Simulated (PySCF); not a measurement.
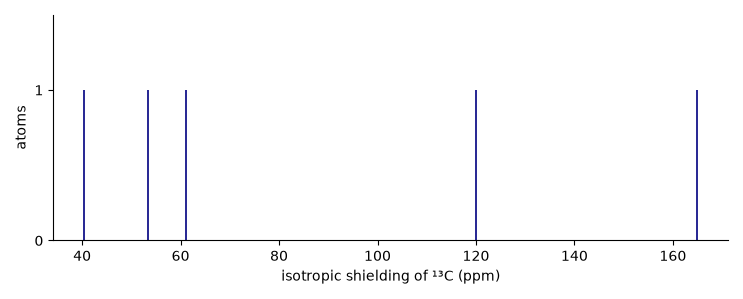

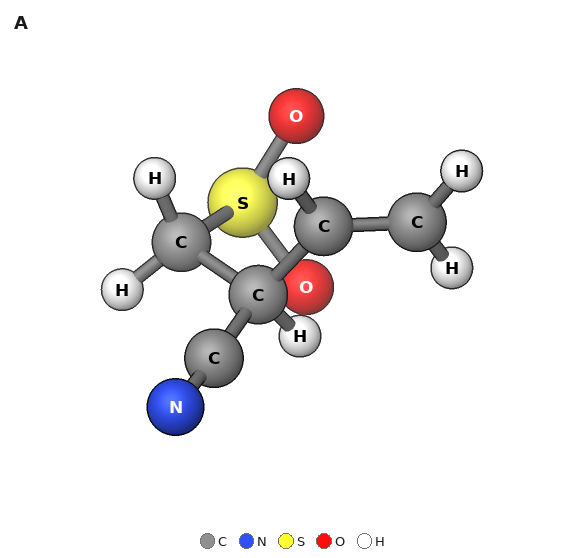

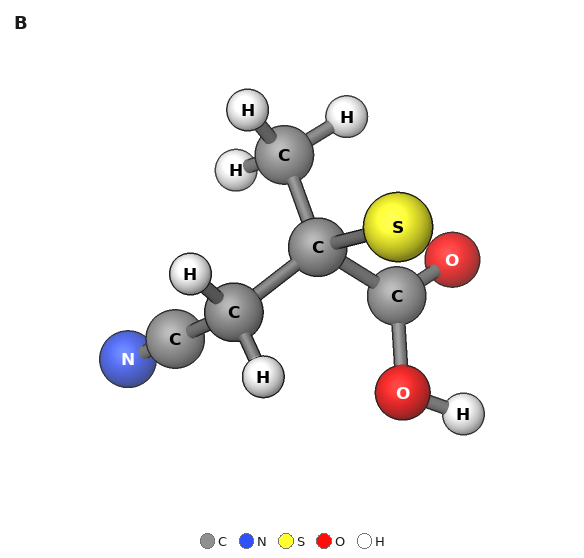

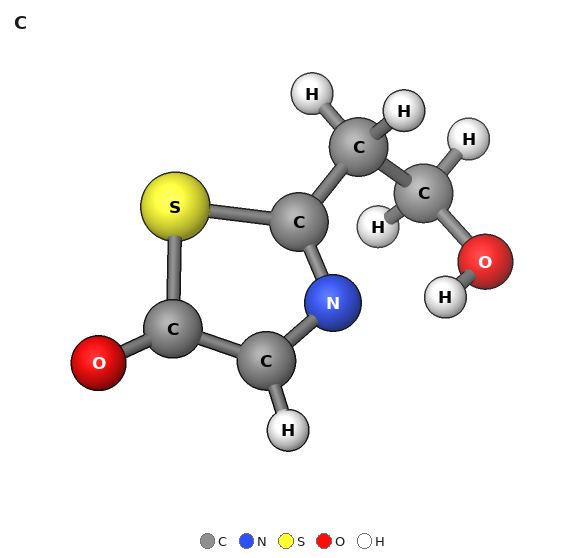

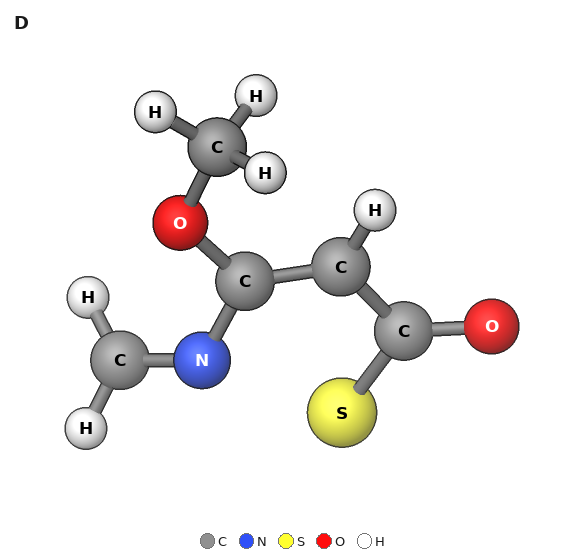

The sticks are computed shieldings of one of the molecules, for one fixed geometry (GFN2-xTB) with near-equal lines merged to their mean. Low shielding means a high chemical shift. Method: GIAO PBE0/pcSseg-1 NMR shielding, non-relativistic, gas phase (PySCF 2.14.0).

Which molecule gives this pattern?

A, `C=C[C@@H](C#N)C[S@@](=O)[O-]`. Its 5 C atoms give lines at 40.4, 53.4, 61.2, 120.1, 165.0 ppm.

Timing: 4 timed runs behind this (PBE0/pcSseg-1 NMR shielding; inputs of 15 atoms) took 34 to 39 s of wall time each, on one thread of Arm Neoverse V1. The hosts were shared with other jobs, which can slow a run.
